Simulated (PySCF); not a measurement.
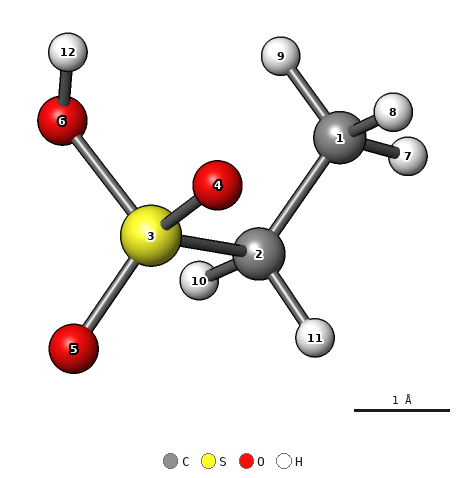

The structure (ball-and-stick view, seen at a tilt; atoms are numbered from 1 in the order of the input).

## Run report: C$_{2}$H$_{6}$O$_{3}$S, NMR shielding calculation

System: C$_{2}$H$_{6}$O$_{3}$S, SMILES CCS(=O)(=O)O.
Method: GIAO WP04/pcSseg-1 NMR shielding, non-relativistic, IEF-PCM chloroform (PySCF 2.14.0).

The geometry comes from this level: PBE0-D3(BJ)/def2-SVP. Figures and captions count atoms from 1; the log counts them from 0 in places.

The program's output:
```
coarse grid: 10776 points
cycle   1  E = -713.2249460466  dE =  1.468e+00  |g| = 1.670e+00  |ddm| = 3.360e+00
cycle   2  E = -712.0960695831  dE =  1.129e+00  |g| = 2.959e+00  |ddm| = 3.080e+00
cycle   3  E = -713.6655567210  dE = -1.569e+00  |g| = 4.002e-01  |ddm| = 2.360e+00
cycle   4  E = -713.6930373428  dE = -2.748e-02  |g| = 1.874e-01  |ddm| = 3.901e-01
cycle   5  E = -713.6986029625  dE = -5.566e-03  |g| = 6.092e-02  |ddm| = 1.342e-01
cycle   6  E = -713.6993195091  dE = -7.165e-04  |g| = 1.141e-02  |ddm| = 4.837e-02
cycle   7  E = -713.6993435300  dE = -2.402e-05  |g| = 3.755e-03  |ddm| = 1.020e-02
cycle   8  E = -713.6993458839  dE = -2.354e-06  |g| = 1.692e-03  |ddm| = 3.414e-03
final grid: 100024 points
cycle   9  E = -713.7938676649  dE = -3.663e-05  |g| = 9.805e-03  |ddm| = 1.960e-02
cycle  10  E = -713.7938290703  dE =  3.859e-05  |g| = 1.706e-02  |ddm| = 1.819e-02
cycle  11  E = -713.7938864110  dE = -5.734e-05  |g| = 2.377e-03  |ddm| = 1.223e-02
cycle  12  E = -713.7938874719  dE = -1.061e-06  |g| = 3.705e-04  |ddm| = 1.683e-03
cycle  13  E = -713.7938874865  dE = -1.459e-08  |g| = 2.467e-04  |ddm| = 3.786e-04
cycle  14  E = -713.7938874978  dE = -1.129e-08  |g| = 3.521e-05  |ddm| = 1.704e-04
cycle  15  E = -713.7938874979  dE = -1.401e-10  |g| = 2.197e-05  |ddm| = 3.479e-05
```

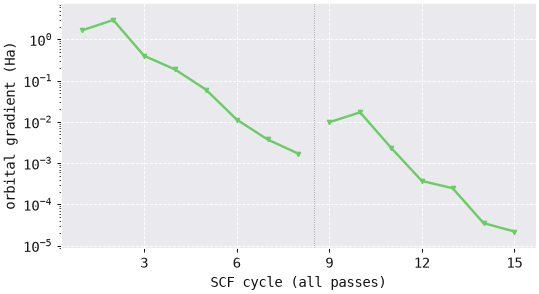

Convergence of the self-consistent field: orbital gradient against the SCF cycle. The dotted line marks the change from a coarse to the final integration grid. The first 8 cycles use a coarse grid, the final grid takes over at cycle 9, and the field converges after 15 cycles in all.

```
converged SCF energy = -713.7938874979

GIAO shielding tensors (ppm)
atom      isotropic    diamagn.    paramagn.     s11        s22        s33       span
  0 C      160.415     249.776     -89.361    150.743    157.565    172.937     22.194
  1 C      115.823     257.241    -141.417     82.337    106.592    158.541     76.204
  2 S      122.920    1054.605    -931.684    -12.246     98.295    282.712    294.958
  3 O       96.599     404.500    -307.901     27.480    123.400    138.917    111.437
  4 O       87.178     400.631    -313.454     41.697     95.171    124.664     82.968
  5 O      118.665     398.669    -280.005     22.995     51.234    281.766    258.771
  6 H       30.141      28.537       1.605     26.086     27.256     37.082     10.996
  7 H       30.034      31.228      -1.194     25.896     29.180     35.027      9.131
  8 H       30.057      31.470      -1.413     26.007     29.266     34.899      8.892
  9 H       28.284      31.290      -3.006     24.608     28.137     32.107      7.499
 10 H       28.436      30.698      -2.262     24.623     28.329     32.356      7.733
 11 H       26.324      31.024      -4.700     21.775     22.366     34.831     13.057
```

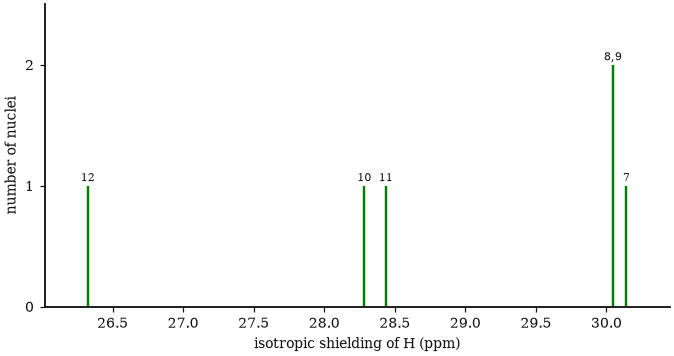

Isotropic shieldings of the hydrogen nuclei in this fixed geometry, labelled by atom number; shielding grows to the right, so chemical shift grows to the left. The least shielded is H12 (26.3 ppm), the most shielded H7 (30.1 ppm).

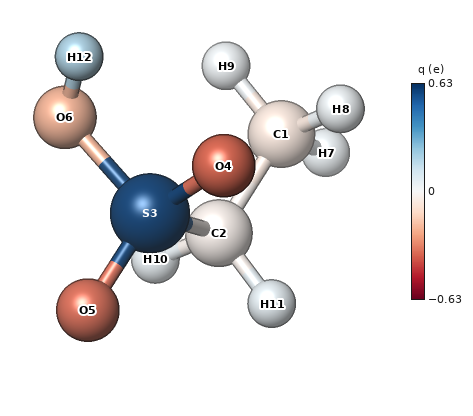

Hirshfeld charges, as the colour of each atom (ball-and-stick view, seen at a tilt; atoms are numbered from 1 in the order of the input). By element: C −0.08 to −0.04, S +0.60, O −0.36 to −0.22 and H +0.04 to +0.20 e.

This output came from the following input.

Input:
```
{"job": {"xc": "WP04", "basis": "pcSseg-1", "solvent": "chloroform", "kind": "nmr", "pop": true}, "charge": 0, "multiplicity": 1}
C      1.334797     0.606597     0.066363
C      0.526898    -0.579180    -0.410033
S     -1.139306    -0.594646     0.221143
O     -1.128631    -0.367590     1.658754
O     -1.836522    -1.716412    -0.364071
O     -1.719843     0.770991    -0.456717
H      2.365701     0.532421    -0.307783
H      1.363496     0.639601     1.164322
H      0.902611     1.547379    -0.302858
H      0.418543    -0.630467    -1.503519
H      0.934784    -1.542329    -0.065391
H     -2.021329     1.332952     0.273763
```

The first line tells a small driver script what to run in PySCF; the rest is the geometry in Å.

Run as:
```bash
OMP_NUM_THREADS=1 python <driver script> task.json out
```

Key numbers:

```json
{"quantity": "outcome", "value": "converged"}
{"quantity": "total energy", "value": "−713.793887 hartree"}
{"quantity": "HOMO", "value": "−10.18 eV"}
{"quantity": "LUMO", "value": "−1.21 eV"}
{"quantity": "dipole moment", "value": "4.57 D"}
{"quantity": "isotropic shielding, C", "value": "115.8 to 160.4 ppm"}
{"quantity": "isotropic shielding, S", "value": "122.9 ppm"}
{"quantity": "isotropic shielding, O", "value": "87.2 to 118.7 ppm"}
{"quantity": "isotropic shielding, H", "value": "26.3 to 30.1 ppm"}
{"quantity": "hardware", "value": "1 CPU thread, shared host"}
{"quantity": "wall time", "value": "23 s"}
{"quantity": "peak memory", "value": "0.79 GiB"}
```

Hardware: one thread of Intel Xeon Platinum 8259CL. The machine was shared with other jobs.
